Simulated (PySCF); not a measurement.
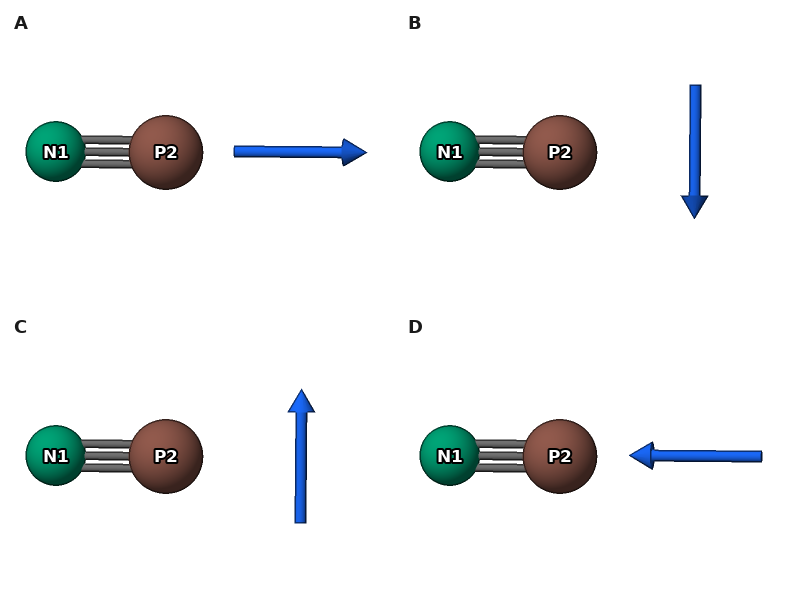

The same molecule four times, each with an arrow. Computed geometry: PBE0-D3(BJ)/def2-SVP optimisation. No frequency run is at hand to confirm it as a minimum. Level of theory: PBE0/pcSseg-1 in tetrahydrofuran (IEF-PCM) (PySCF 2.14.0).

> Which arrow points along the dipole moment, from the negative to the positive end?

A. The dipole moment is 3.55 D; it points from the side of N1 to the side of P2 (the outermost atoms at the two ends).

The PBE0/pcSseg-1 NMR shielding run behind this (2 atoms in its input) needed 2.1 s on one thread (processor not recorded).
